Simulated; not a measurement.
# Geometry relaxation, with input and output: C2H4Br2 (charge +1)

System: C2H4Br2, charge +1, multiplicity 2.
Method: HF/STO-3G, UHF.

The geometry was optimised with HF/STO-3G.

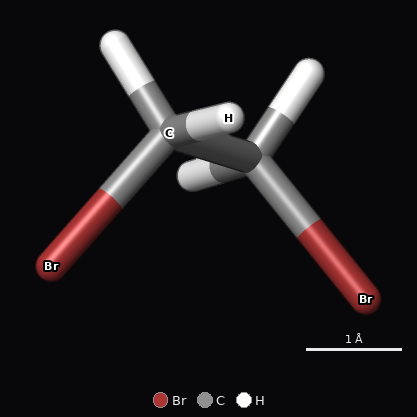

*The input geometry (stick view, seen at a tilt).*

Bond lengths as drawn: Br–C 1.91 Å, C–C 1.55 Å and C–H 1.09 Å.

### Input
```yaml
crystal:
  periodic: [false, false, false]
  atoms:
    - {symbol: Br, position_ang: [-2.154773, 0.191042, -0.645451]}
    - {symbol: C, position_ang: [-0.485375, 0.607687, 0.192284]}
    - {symbol: C, position_ang: [0.645858, -0.389947, -0.151267]}
    - {symbol: Br, position_ang: [0.339596, -2.155967, 0.519299]}
    - {symbol: H, position_ang: [-0.177066, 1.600965, -0.134505]}
    - {symbol: H, position_ang: [-0.635239, 0.641958, 1.270696]}
    - {symbol: H, position_ang: [0.777089, -0.444801, -1.231257]}
    - {symbol: H, position_ang: [1.574711, -0.016435, 0.280203]}
basis:
  gaussian: {orbitals: STO-3G}
total_charge: 1
relax: {}
hamiltonian: {xc: hf}
magnetization: {spin_polarized: true, initial_magnetization: 1}
```

Launched with:
```bash
dft run molecule.yaml --threads 1 --pin off --max-ram 3480MiB --events-out events.jsonl --progress --plain --runs-dir runs
```

### The program's output
```
The last accepted step is kept in runs//last_step.txt (removed where the run ends without a failure and the disk answers)
Functional definition: HF
  name "HF"
  exchange = exact_x
  correlation = 0
586 factors; integrals over basis functions are off by at most 1.4e-5 eV
mean field evaluation 1: about -140576.6309 eV, gradient 1.5e1 eV
mean field evaluation 2: about -140576.7379 eV, gradient 1.5e1 eV
mean field evaluation 4: about -140578.8121 eV, gradient 1.4e0 eV
mean field evaluation 8: about -140578.8671 eV, gradient 7.9e-2 eV
mean field evaluation 16: about -140578.8699 eV, gradient 2.5e-3 eV
mean field evaluation 32: about -140579.2857 eV, gradient 3.1e-3 eV
mean field evaluation 64: about -140579.2840 eV, gradient 1.3e-1 eV
mean field evaluation 96: about -140579.2585 eV, gradient 2.3e-2 eV
mean field evaluation 128: about -140575.8030 eV, gradient 7.1e0 eV
mean field evaluation 160: about -140578.7529 eV, gradient 4.7e-1 eV
mean field -140579.28571444 eV, -5166.1934619433 hartree, gradient 7.2e-6 eV, S^2 0.753653; 6 other end points of the search recorded, 0 dependent functions left out
the calculation of the forces begins
reference -140579.28571444 eV, -5166.1934619433 hartree; 43, 42 occupied and 7, 8 virtual orbitals, 586 factors
WARN: the results are in doubt because the forces break the atoms' symmetry
relax step   1: F+E_penalty+E_count = -140579.28571444 eV  Δ(F+E_penalty+E_count) = +0.000e0 eV  max|allowed force component| = 2.780e0 eV/Å  Δτ_max = 0.0000 Å  (378 SCF iters, accepted)
these checks for a lower state are left out or cut short: starts, cluster_reference, orbital_swaps, neighbouring_geometries, increment
586 factors; integrals over basis functions are off by at most 1.5e-5 eV
mean field -140579.43801265 eV, -5166.1990587995 hartree, gradient 4.1e-6 eV, S^2 0.754481; 0 other end points of the search recorded, 0 dependent functions left out
the calculation of the forces begins
reference -140579.43801265 eV, -5166.1990587995 hartree; 43, 42 occupied and 7, 8 virtual orbitals, 586 factors
relax step   2: F+E_penalty+E_count = -140579.43801265 eV  Δ(F+E_penalty+E_count) = -1.523e-1 eV  max|allowed force component| = 8.721e-1 eV/Å  Δτ_max = 0.0715 Å  (47 SCF iters, accepted)
these checks for a lower state are left out or cut short: starts, cluster_reference, orbital_swaps, neighbouring_geometries, increment
586 factors; integrals over basis functions are off by at most 1.6e-5 eV
mean field evaluation 192: about -140579.3629 eV, gradient 5.4e-3 eV
mean field -140579.46499414 eV, -5166.2000503507 hartree, gradient 8.3e-6 eV, S^2 0.756024; 0 other end points of the search recorded, 0 dependent functions left out
the calculation of the forces begins
reference -140579.46499414 eV, -5166.2000503507 hartree; 43, 42 occupied and 7, 8 virtual orbitals, 586 factors
relax step   3: F+E_penalty+E_count = -140579.46499414 eV  Δ(F+E_penalty+E_count) = -2.698e-2 eV  max|allowed force component| = 4.436e-1 eV/Å  Δτ_max = 0.0757 Å  (47 SCF iters, accepted)
these checks for a lower state are left out or cut short: starts, cluster_reference, orbital_swaps, neighbouring_geometries, increment
586 factors; integrals over basis functions are off by at most 1.6e-5 eV
mean field -140579.47991052 eV, -5166.2005985176 hartree, gradient 2.7e-6 eV, S^2 0.755662; 0 other end points of the search recorded, 0 dependent functions left out
the calculation of the forces begins
reference -140579.47991052 eV, -5166.2005985176 hartree; 43, 42 occupied and 7, 8 virtual orbitals, 586 factors
relax step   4: F+E_penalty+E_count = -140579.47991052 eV  Δ(F+E_penalty+E_count) = -1.492e-2 eV  max|allowed force component| = 1.564e-1 eV/Å  Δτ_max = 0.0478 Å  (49 SCF iters, accepted)
these checks for a lower state are left out or cut short: starts, cluster_reference, orbital_swaps, neighbouring_geometries, increment
586 factors; integrals over basis functions are off by at most 1.7e-5 eV
mean field -140579.50496976 eV, -5166.2015194279 hartree, gradient 5.4e-6 eV, S^2 0.755523; 0 other end points of the search recorded, 0 dependent functions left out
the calculation of the forces begins
reference -140579.50496976 eV, -5166.2015194279 hartree; 43, 42 occupied and 7, 8 virtual orbitals, 586 factors
relax step   5: F+E_penalty+E_count = -140579.50496976 eV  Δ(F+E_penalty+E_count) = -2.506e-2 eV  max|allowed force component| = 2.327e-1 eV/Å  Δτ_max = 0.0989 Å  (52 SCF iters, accepted)
these checks for a lower state are left out or cut short: starts, cluster_reference, orbital_swaps, neighbouring_geometries, increment
588 factors; integrals over basis functions are off by at most 1.7e-5 eV
mean field evaluation 224: about -140579.1313 eV, gradient 4.2e0 eV
mean field -140579.66796618 eV, -5166.2075094359 hartree, gradient 2.4e-5 eV, S^2 0.756338; 0 other end points of the search recorded, 0 dependent functions left out
the calculation of the forces begins
reference -140579.66796618 eV, -5166.2075094359 hartree; 43, 42 occupied and 7, 8 virtual orbitals, 588 factors
relax step   6: F+E_penalty+E_count = -140579.66796618 eV  Δ(F+E_penalty+E_count) = -1.630e-1 eV  max|allowed force component| = 1.193e0 eV/Å  Δτ_max = 0.1948 Å  (52 SCF iters, accepted)
these checks for a lower state are left out or cut short: starts, cluster_reference, orbital_swaps, neighbouring_geometries, increment
590 factors; integrals over basis functions are off by at most 1.5e-5 eV
mean field -140579.80133269 eV, -5166.2124105646 hartree, gradient 7.6e-5 eV, S^2 0.756701; 0 other end points of the search recorded, 0 dependent functions left out
the calculation of the forces begins
reference -140579.80133269 eV, -5166.2124105646 hartree; 43, 42 occupied and 7, 8 virtual orbitals, 590 factors
relax step   7: F+E_penalty+E_count = -140579.80133269 eV  Δ(F+E_penalty+E_count) = -1.334e-1 eV  max|allowed force component| = 1.163e0 eV/Å  Δτ_max = 0.1949 Å  (42 SCF iters, accepted)
these checks for a lower state are left out or cut short: starts, cluster_reference, orbital_swaps, neighbouring_geometries, increment
589 factors; integrals over basis functions are off by at most 1.5e-5 eV
mean field -140579.91676544 eV, -5166.2166526399 hartree, gradient 8.1e-5 eV, S^2 0.756129; 0 other end points of the search recorded, 0 dependent functions left out
the calculation of the forces begins
reference -140579.91676544 eV, -5166.2166526399 hartree; 43, 42 occupied and 7, 8 virtual orbitals, 589 factors
relax step   8: F+E_penalty+E_count = -140579.91676544 eV  Δ(F+E_penalty+E_count) = -1.154e-1 eV  max|allowed force component| = 3.424e-1 eV/Å  Δτ_max = 0.0921 Å  (37 SCF iters, accepted)
these checks for a lower state are left out or cut short: starts, cluster_reference, orbital_swaps, neighbouring_geometries, increment
590 factors; integrals over basis functions are off by at most 1.5e-5 eV
mean field -140579.93166479 eV, -5166.2172001810 hartree, gradient 7.8e-5 eV, S^2 0.756245; 0 other end points of the search recorded, 0 dependent functions left out
the calculation of the forces begins
reference -140579.93166479 eV, -5166.2172001810 hartree; 43, 42 occupied and 7, 8 virtual orbitals, 590 factors
relax step   9: F+E_penalty+E_count = -140579.93166479 eV  Δ(F+E_penalty+E_count) = -1.490e-2 eV  max|allowed force component| = 1.984e-1 eV/Å  Δτ_max = 0.1178 Å  (35 SCF iters, accepted)
these checks for a lower state are left out or cut short: starts, cluster_reference, orbital_swaps, neighbouring_geometries, increment
590 factors; integrals over basis functions are off by at most 1.4e-5 eV
mean field evaluation 256: about -140579.9334 eV, gradient 4.7e-5 eV
mean field -140579.93335910 eV, -5166.2172624455 hartree, gradient 7.7e-5 eV, S^2 0.756337; 0 other end points of the search recorded, 0 dependent functions left out
the calculation of the forces begins
reference -140579.93335910 eV, -5166.2172624455 hartree; 43, 42 occupied and 7, 8 virtual orbitals, 590 factors
relax step  10: F+E_penalty+E_count = -140579.93335910 eV  Δ(F+E_penalty+E_count) = -1.694e-3 eV  max|allowed force component| = 1.192e-1 eV/Å  Δτ_max = 0.0178 Å  (29 SCF iters, accepted)
these checks for a lower state are left out or cut short: starts, cluster_reference, orbital_swaps, neighbouring_geometries, increment
590 factors; integrals over basis functions are off by at most 1.5e-5 eV
mean field -140579.93480959 eV, -5166.2173157504 hartree, gradient 7.4e-5 eV, S^2 0.756332; 0 other end points of the search recorded, 0 dependent functions left out
the calculation of the forces begins
reference -140579.93480959 eV, -5166.2173157504 hartree; 43, 42 occupied and 7, 8 virtual orbitals, 590 factors
relax step  11: F+E_penalty+E_count = -140579.93480959 eV  Δ(F+E_penalty+E_count) = -1.450e-3 eV  max|allowed force component| = 8.449e-3 eV/Å  Δτ_max = 0.0087 Å  (30 SCF iters, accepted)
```

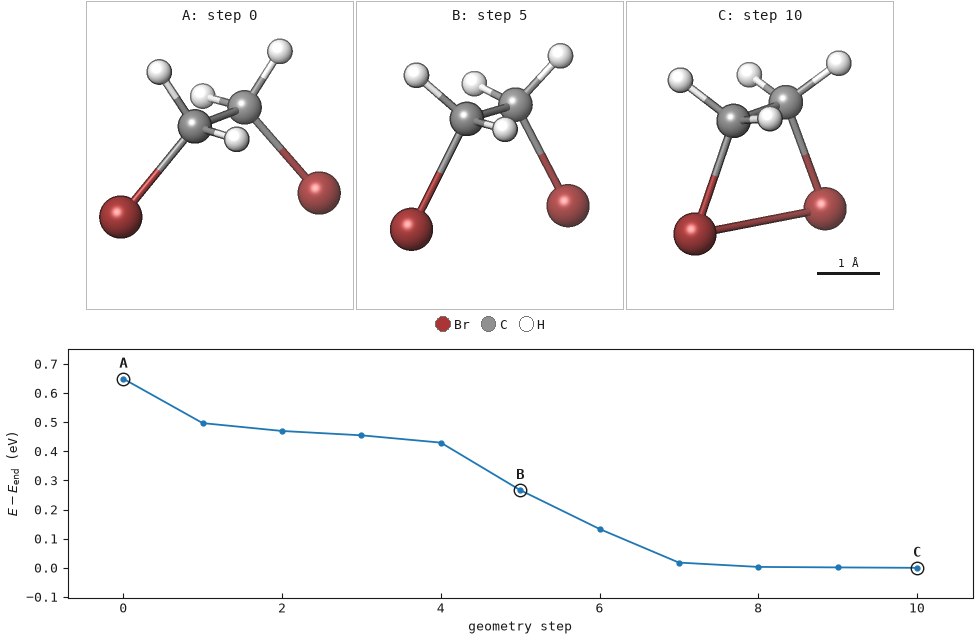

*Frames of the relaxation (ball-and-stick view, seen at a tilt) above the curves, on which the letters mark them (the first geometry is step 0 here and step 1 in the log).*

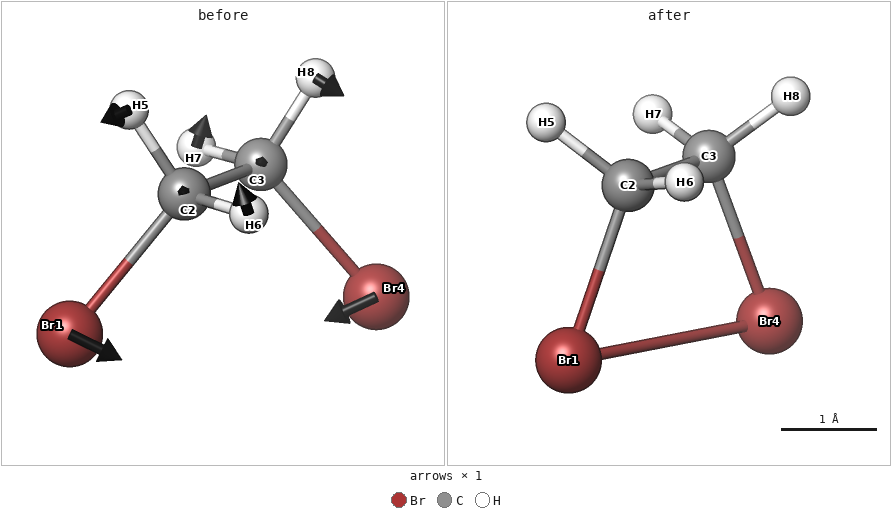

*Before (left) and after (right) the relaxation, at one scale (ball-and-stick view, seen at a tilt). The black arrows give the displacements, at true length.*

After 10 geometry steps the energy has fallen by 0.649 eV. Largest force component: 2.8 eV/Å at the start, 0.0084 eV/Å at the end. The largest moves after the best rigid fit, 0.62 Å, are those of Br1 and Br4. Largest moves by element: Br 0.62 Å, H 0.37 Å, C 0.09 Å. Among the contacts that change: Br1–Br4 3.618 → 2.736 Å, Br1–C2 1.914 → 1.956 Å, C2–C3 1.547 → 1.551 Å. New bonds form: Br1–Br4 (3.62 → 2.74 Å). Among the angles that change: Br1–C2–C3 113.6° → 105.7°, C3–C2–H5 108.3° → 112.2°, C3–C2–H6 109.9° → 112.2°. (Atoms are counted from 1 in the order of the input.)

```
590 factors; integrals over basis functions are off by at most 1.5e-5 eV
mean field -140579.93480959 eV, -5166.2173157504 hartree, gradient 7.4e-5 eV, S^2 0.756332; 1 other end points of the search recorded, 0 dependent functions left out
the calculation of the forces begins
reference -140579.93480959 eV, -5166.2173157504 hartree; 43, 42 occupied and 7, 8 virtual orbitals, 590 factors
Total energy: -140579.93480959 eV, -5166.2173157504 hartree
Atom 0 at    -2.094737    -0.265586    -0.217424 Å, force    -0.005068    -0.004823     0.000598 eV/Å
Atom 1 at    -0.429029     0.678045     0.182114 Å, force     0.002625    -0.000397     0.002506 eV/Å
Atom 2 at     0.709377    -0.328114    -0.130176 Å, force    -0.000933     0.008447    -0.002742 eV/Å
Atom 3 at    -0.087026    -2.104468     0.055542 Å, force    -0.004973    -0.005773    -0.001208 eV/Å
Atom 4 at    -0.370012     1.573918    -0.439864 Å, force     0.003877     0.000529     0.002347 eV/Å
Atom 5 at    -0.456887     0.956063     1.237420 Å, force     0.000757     0.000400    -0.004044 eV/Å
Atom 6 at     1.069663    -0.237893    -1.156718 Å, force     0.002489    -0.002013     0.004751 eV/Å
Atom 7 at     1.543452    -0.237464     0.569107 Å, force     0.001226     0.003630    -0.002208 eV/Å
Dipole moment:     0.488239     0.539713     0.042395 e Å
```

### Trajectory as extended XYZ (Å, eV, eV/Å), 11 frames, from step=1 to step=11
```
8
Properties=species:S:1:pos:R:3:forces:R:3 step=1 energy=-140579.28571
Br   -2.1548    0.1910   -0.6455   -1.4908  -0.2889  -0.6748
C    -0.4854    0.6077    0.1923    2.7800   0.1228   1.1834
C     0.6459   -0.3899   -0.1513   -0.0503  -0.8750  -0.3402
Br    0.3396   -2.1560    0.5193   -0.1404   0.1802  -0.0361
H    -0.1771    1.6010   -0.1345   -0.4920   0.3876  -0.3347
H    -0.6352    0.6420    1.2707   -0.5502   0.0421   0.1742
H     0.7771   -0.4448   -1.2313    0.0665   0.1057  -0.0520
H     1.5747   -0.0164    0.2802   -0.1228   0.3256   0.0803
8
Properties=species:S:1:pos:R:3:forces:R:3 step=2 energy=-140579.43801
Br   -2.1586    0.1661   -0.6168   -0.8721  -0.3047  -0.3729
C    -0.4274    0.6076    0.2175    0.7698   0.6154   0.1353
C     0.6715   -0.4152   -0.1636   -0.1397   0.0547   0.2577
Br    0.2872   -2.1655    0.4975    0.0358   0.1551  -0.1140
H    -0.2330    1.6222   -0.1736    0.0306  -0.2952   0.0973
H    -0.6536    0.6690    1.2894    0.1156  -0.1155  -0.0633
H     0.8185   -0.4303   -1.2447   -0.0442  -0.0005   0.0336
H     1.5802   -0.0194    0.2944    0.1042  -0.1092   0.0264
8
Properties=species:S:1:pos:R:3:forces:R:3 step=3 energy=-140579.46499
Br   -2.2195    0.1212   -0.6160    0.4436   0.0655   0.2116
C    -0.4139    0.6211    0.2149    0.0557   0.2185  -0.0136
C     0.6780   -0.4092   -0.1540   -0.1754   0.1164  -0.1267
Br    0.2660   -2.1554    0.4696   -0.0559  -0.1585   0.0299
H    -0.2243    1.6283   -0.1878   -0.1490  -0.1694  -0.0935
H    -0.6273    0.6836    1.2891   -0.1255  -0.1008  -0.0483
H     0.8328   -0.4145   -1.2339    0.0339   0.0108   0.0249
H     1.5931   -0.0407    0.3182   -0.0274   0.0176   0.0157
8
Properties=species:S:1:pos:R:3:forces:R:3 step=4 energy=-140579.47991
Br   -2.1904    0.0928   -0.5911    0.0797  -0.0225   0.0356
C    -0.4046    0.6328    0.2176   -0.1177   0.0261   0.0045
C     0.6749   -0.4065   -0.1535    0.0725   0.1564  -0.0033
Br    0.2404   -2.1591    0.4481   -0.0891  -0.0191  -0.0089
H    -0.2375    1.6324   -0.2088   -0.0092  -0.1000  -0.0148
H    -0.6281    0.6971    1.2891    0.0595  -0.0101  -0.0244
H     0.8400   -0.4020   -1.2317    0.0106   0.0032   0.0172
H     1.5900   -0.0529    0.3302   -0.0063  -0.0340  -0.0059
8
Properties=species:S:1:pos:R:3:forces:R:3 step=5 energy=-140579.50497
Br   -2.1670    0.0153   -0.5363    0.0271  -0.1745   0.0269
C    -0.3956    0.6460    0.2163   -0.2327   0.0447  -0.0545
C     0.6801   -0.3943   -0.1505    0.2170   0.1292   0.0703
Br    0.1614   -2.1509    0.3893   -0.1401   0.1355  -0.0850
H    -0.2614    1.6283   -0.2559    0.0622  -0.0430   0.0660
H    -0.5982    0.7343    1.2896    0.1166   0.0451  -0.0231
H     0.8762   -0.3668   -1.2234   -0.0049  -0.0297   0.0299
H     1.5894   -0.0774    0.3708   -0.0451  -0.1072  -0.0305
8
Properties=species:S:1:pos:R:3:forces:R:3 step=6 energy=-140579.66797
Br   -2.1153   -0.1461   -0.4403    0.8187  -0.3086   0.3697
C    -0.3796    0.6763    0.2121   -1.1928  -0.3116  -0.4143
C     0.6873   -0.3713   -0.1457    0.7535   0.6177   0.2191
Br    0.0147   -2.1205    0.2824   -0.5755   0.4812  -0.2481
H    -0.2930    1.6320   -0.3234    0.1445  -0.1211   0.2102
H    -0.5500    0.8023    1.2865    0.2162   0.1547  -0.0562
H     0.9340   -0.3115   -1.2082   -0.0281  -0.1679   0.0670
H     1.5866   -0.1266    0.4367   -0.1365  -0.3446  -0.1475
8
Properties=species:S:1:pos:R:3:forces:R:3 step=7 energy=-140579.80133
Br   -2.0173   -0.2979   -0.3669   -0.7884   1.1632  -0.1180
C    -0.3965    0.6883    0.2022   -0.8811  -0.4977  -0.2159
C     0.7006   -0.3313   -0.1431    0.7591   0.5707   0.2083
Br   -0.1382   -2.0426    0.2088    0.9539  -1.0370   0.2174
H    -0.3139    1.6266   -0.3502   -0.0389   0.0693   0.0737
H    -0.5136    0.8384    1.2783    0.1485   0.2468  -0.0628
H     0.9683   -0.2834   -1.1999    0.0229  -0.1416  -0.0158
H     1.5955   -0.1636    0.4708   -0.1760  -0.3737  -0.0869
8
Properties=species:S:1:pos:R:3:forces:R:3 step=8 energy=-140579.91677
Br   -2.0767   -0.2415   -0.3248    0.1828  -0.0431   0.0435
C    -0.4157    0.6769    0.1905   -0.3321  -0.0603   0.0347
C     0.7096   -0.3312   -0.1383    0.1566   0.3424  -0.0733
Br   -0.0806   -2.0758    0.1701   -0.1538  -0.2801   0.0041
H    -0.3393    1.6110   -0.3717    0.0599  -0.0040   0.0407
H    -0.5043    0.8692    1.2633    0.1325   0.1110  -0.0896
H     1.0053   -0.2837   -1.1883    0.0141   0.0054   0.0167
H     1.5865   -0.1903    0.4992   -0.0600  -0.0714   0.0232
8
Properties=species:S:1:pos:R:3:forces:R:3 step=9 energy=-140579.93167
Br   -2.0860   -0.2670   -0.2193   -0.1674  -0.0243  -0.0313
C    -0.4285    0.6815    0.1792   -0.0343  -0.0430   0.1053
C     0.7018   -0.3275   -0.1286    0.1984  -0.0374  -0.0864
Br   -0.0795   -2.1088    0.0570   -0.0879   0.0293   0.0137
H    -0.3655    1.5799   -0.4384   -0.0038  -0.0131  -0.0198
H    -0.4518    0.9523    1.2351   -0.0406   0.0580   0.0419
H     1.0600   -0.2392   -1.1544    0.0558   0.0030  -0.0457
H     1.5344   -0.2367    0.5696    0.0799   0.0276   0.0224
8
Properties=species:S:1:pos:R:3:forces:R:3 step=10 energy=-140579.93336
Br   -2.0968   -0.2647   -0.2144    0.0129  -0.0103   0.0009
C    -0.4295    0.6766    0.1861    0.0149   0.0378  -0.1192
C     0.7108   -0.3272   -0.1336   -0.0292  -0.0184   0.0989
Br   -0.0879   -2.1024    0.0526    0.0025  -0.0451   0.0008
H    -0.3681    1.5691   -0.4396   -0.0251   0.0465   0.0081
H    -0.4626    0.9607    1.2405    0.0637  -0.0525  -0.0357
H     1.0767   -0.2419   -1.1599   -0.0632   0.0552   0.0509
H     1.5422   -0.2358    0.5684    0.0234  -0.0132  -0.0046
8
Properties=species:S:1:pos:R:3:forces:R:3 step=11 energy=-140579.93481
Br   -2.0947   -0.2656   -0.2174   -0.0051  -0.0048   0.0006
C    -0.4290    0.6780    0.1821    0.0026  -0.0004   0.0025
C     0.7094   -0.3281   -0.1302   -0.0009   0.0084  -0.0027
Br   -0.0870   -2.1045    0.0555   -0.0050  -0.0058  -0.0012
H    -0.3700    1.5739   -0.4399    0.0039   0.0005   0.0023
H    -0.4569    0.9561    1.2374    0.0008   0.0004  -0.0040
H     1.0697   -0.2379   -1.1567    0.0025  -0.0020   0.0048
H     1.5435   -0.2375    0.5691    0.0012   0.0036  -0.0022
```

### Key numbers

| quantity | value |
| --- | --- |
| outcome | converged |
| total energy | −5166.217316 hartree |
| basis functions | 50 |
| largest force | 0.009 eV/Å |
| ⟨S²⟩ | 0.756 |
| SCF solution under orbital rotations | stable |
| hardware | 1 thread of Arm Neoverse V2, 112 GiB of memory available, shared host |
| wall time | 26 s |
| peak memory | 0.17 GiB |
